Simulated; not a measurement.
# What a change does: single-point calculation on C2H7NSi2

System: C2H7NSi2.
Method of run A: RKS PBE-D4/def2-TZVPP.

The geometry comes from this level: PBE0-D4/def2-TZVP. Text and figures count atoms from 1; the logs count them from 0 in places.

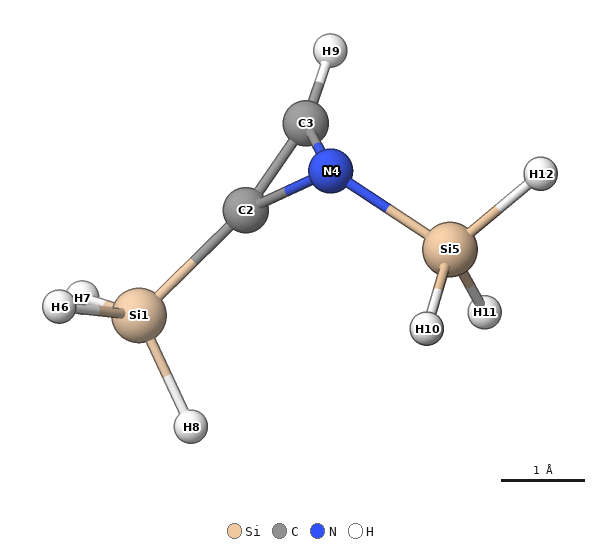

The structure as given in the input (ball-and-stick view, seen at a tilt; atoms are numbered from 1 in the order of the input).

**The input, run A**
```yaml
crystal:
  periodic: [false, false, false]
  atoms:
    - {symbol: Si, position_ang: [-2.130845, 0.149840, 0.483438]}
    - {symbol: C, position_ang: [-0.357701, -0.095767, 0.825479]}
    - {symbol: C, position_ang: [0.787956, -0.218283, 1.388538]}
    - {symbol: N, position_ang: [0.880833, -0.840505, 0.113568]}
    - {symbol: Si, position_ang: [1.648733, -0.058107, -1.247916]}
    - {symbol: H, position_ang: [-2.777782, -1.164354, 0.238660]}
    - {symbol: H, position_ang: [-2.740035, 0.820287, 1.658354]}
    - {symbol: H, position_ang: [-2.285860, 0.994955, -0.727325]}
    - {symbol: H, position_ang: [1.435703, -0.080771, 2.239919]}
    - {symbol: H, position_ang: [1.032309, -0.592356, -2.487619]}
    - {symbol: H, position_ang: [1.486827, 1.427711, -1.220335]}
    - {symbol: H, position_ang: [3.097059, -0.397850, -1.230559]}
basis:
  gaussian: {orbitals: def2-TZVPP}
hamiltonian: {xc: pbe, dispersion: d4}
output: {forces: true, orbitals: {seedname: orbitals}}
```

Command:
```bash
dft run in.yaml --threads 4 --pin off --events-out ev --progress --plain --max-ram 10444MiB
```

Hardware: 4 threads of Arm Neoverse V2, 23 GiB of memory available, shared host.

**Output (run A)**
```
Functional definition: PBE
  parameter kappa = 0.804
  parameter beta = 0.06672455060314922
  exchange = pbe_x(kappa = kappa, mu = beta*pi^2/3)
  correlation = pbe_c(beta = beta)
1504 factors; their error is unknown
mean field evaluation 1: about -19409.4676 eV, gradient 6.3e1 eV
mean field evaluation 2: about -19357.1775 eV, gradient 1.5e2 eV
mean field evaluation 4: about -19416.5322 eV, gradient 3.2e1 eV
mean field evaluation 8: about -19418.8519 eV, gradient 1.4e-1 eV
mean field evaluation 16: about -19418.8075 eV, gradient 8.2e-3 eV
mean field -19418.80751036 eV, -713.6280134651 hartree, gradient 1.7e-5 eV, S^2 0.000000; 0 other end points of the search recorded, 0 dependent functions left out
the calculation of the forces begins
reference -19418.80756102 eV, -713.6280153270 hartree; 27, 27 occupied and 248, 248 virtual orbitals, 1504 factors
Total energy: -19419.09678006 eV, -713.6386439305 hartree
Atom 0 at    -2.130845     0.149840     0.483438 Å, force     0.093792    -0.001887     0.031960 eV/Å
Atom 1 at    -0.357701    -0.095767     0.825479 Å, force    -1.042359     0.290176    -0.122554 eV/Å
Atom 2 at     0.787956    -0.218283     1.388538 Å, force     0.592191    -0.021453     0.438392 eV/Å
Atom 3 at     0.880833    -0.840505     0.113568 Å, force     0.232178    -0.487604    -0.174724 eV/Å
Atom 4 at     1.648733    -0.058107    -1.247916 Å, force     0.096244     0.100317    -0.165673 eV/Å
Atom 5 at    -2.777782    -1.164354     0.238660 Å, force    -0.088112    -0.146448    -0.038698 eV/Å
Atom 6 at    -2.740035     0.820287     1.658354 Å, force    -0.070864     0.071708     0.122853 eV/Å
Atom 7 at    -2.285860     0.994955    -0.727325 Å, force    -0.029411     0.086288    -0.136956 eV/Å
Atom 8 at     1.435703    -0.080771     2.239919 Å, force     0.141516     0.037844     0.186283 eV/Å
Atom 9 at     1.032309    -0.592356    -2.487619 Å, force    -0.063219    -0.059063    -0.128291 eV/Å
Atom 10 at     1.486827     1.427711    -1.220335 Å, force    -0.011166     0.173184    -0.016446 eV/Å
Atom 11 at     3.097059    -0.397850    -1.230559 Å, force     0.149210    -0.043062     0.003855 eV/Å
Dipole moment:    -0.024900     0.175508     0.257711 e Å
```

For run B the input was changed thus:
```diff
-hamiltonian: {xc: pbe, dispersion: d4}
+hamiltonian: {xc: {name: wB97M-V}}
```

What does this change do to the results?

The total energies belong to different models, so their difference says nothing on which is more stable or more accurate. The largest force goes from 1.089 to 0.345 eV/Å. The HOMO goes from −4.72 to −8.12 eV. The LUMO goes from −2.01 to 1.02 eV. The dipole moment goes from 1.50 to 1.66 D. On the same kind of shared host run B took about 4.7 times as long.

**Output (run B)**
```
Functional definition: wB97M-V
  parameter omega = 0.3/bohr
  parameter cx = 0.15
  parameter cx01 = 1.007
  parameter cx10 = 0.259
  parameter css00 = 0.443
  parameter css04 = -1.437
  parameter css10 = -4.535
  parameter css20 = -3.390
  parameter css43 = 4.278
  parameter cos00 = 1.000
  parameter cos10 = 1.358
  parameter cos20 = 2.924
  parameter cos21 = -8.812
  parameter cos60 = -1.390
  parameter cos61 = 9.142
  parameter b = 6.0
  parameter c = 0.01
  gx(w, u) = 1 - cx + cx01*u + cx10*w
  gss(w, u) = css00 + css04*u^4 + css10*w + css20*w^2 + css43*w^4*u^3
  gos(w, u) = cos00 + cos10*w + (cos20 + cos21*u)*w^2 + (cos60 + cos61*u)*w^6
  exchange = spin_sum(e_x_unif_sr(omega)*gx(b97_w, b97_u_x)) + cx*exact_x_sr(omega) + exact_x_lr(omega)
  correlation = spin_sum(e_c_pw_mod_same_spin*gss(b97_w, b97_u_same))
      + integral(e_c_pw_mod_opposite_spin*gos(b97_w_opposite, b97_u_opposite)) + vv10(b, c)
1510 factors; their error is unknown
359 factors; integrals over basis functions are off by at most 1.0e-5 eV
mean field evaluation 1: about -19424.6791 eV, gradient 4.4e1 eV
mean field evaluation 2: about -19424.3735 eV, gradient 4.6e1 eV
mean field evaluation 4: about -19428.8415 eV, gradient 3.3e0 eV
mean field evaluation 8: about -19428.8789 eV, gradient 4.8e-2 eV
mean field evaluation 16: about -19428.8815 eV, gradient 2.0e-4 eV
mean field -19428.88148743 eV, -713.9982252942 hartree, gradient 4.7e-5 eV, S^2 0.000000; 0 other end points of the search recorded, 0 dependent functions left out
the calculation of the forces begins
reference -19428.88155008 eV, -713.9982275965 hartree; 27, 27 occupied and 248, 248 virtual orbitals, 1510 factors
Total energy: -19428.88155008 eV, -713.9982275965 hartree
Atom 0 at    -2.130845     0.149840     0.483438 Å, force    -0.311169     0.027600    -0.068685 eV/Å
Atom 1 at    -0.357701    -0.095767     0.825479 Å, force     0.259430     0.003772     0.115236 eV/Å
Atom 2 at     0.787956    -0.218283     1.388538 Å, force    -0.122133     0.179239     0.251432 eV/Å
Atom 3 at     0.880833    -0.840505     0.113568 Å, force     0.067217    -0.140593    -0.308022 eV/Å
Atom 4 at     1.648733    -0.058107    -1.247916 Å, force     0.062357     0.016814    -0.110038 eV/Å
Atom 5 at    -2.777782    -1.164354     0.238660 Å, force     0.093672     0.166780     0.040154 eV/Å
Atom 6 at    -2.740035     0.820287     1.658354 Å, force     0.077456    -0.081846    -0.144652 eV/Å
Atom 7 at    -2.285860     0.994955    -0.727325 Å, force     0.026926    -0.100450     0.153267 eV/Å
Atom 8 at     1.435703    -0.080771     2.239919 Å, force    -0.065291    -0.023915    -0.078618 eV/Å
Atom 9 at     1.032309    -0.592356    -2.487619 Å, force     0.071543     0.069022     0.138355 eV/Å
Atom 10 at     1.486827     1.427711    -1.220335 Å, force     0.006972    -0.163771     0.014184 eV/Å
Atom 11 at     3.097059    -0.397850    -1.230559 Å, force    -0.166981     0.047348    -0.002613 eV/Å
Dipole moment:    -0.040323     0.201958     0.276392 e Å
```

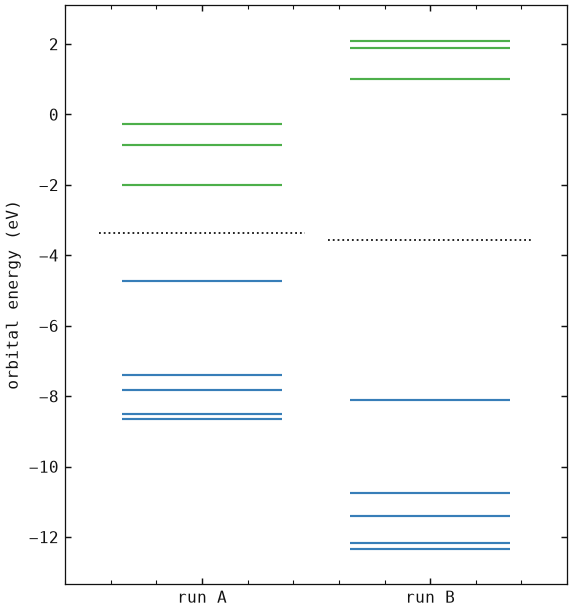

The five highest filled and three lowest empty orbital energies of the two runs; the dotted lines part filled from empty levels. The HOMO–LUMO gap is 2.71 eV in run A and 9.14 eV in run B.

**The two runs side by side**

```csv
quantity,run A,run B
outcome,converged,converged
total energy (hartree),−713.638644,−713.998228
HOMO (eV),−4.72,−8.12
LUMO (eV),−2.01,1.02
dipole moment (D),1.50,1.66
largest force (eV/Å),1.089,0.345
basis functions,275,275
wall time (shared host),2.9 s,14 s
```
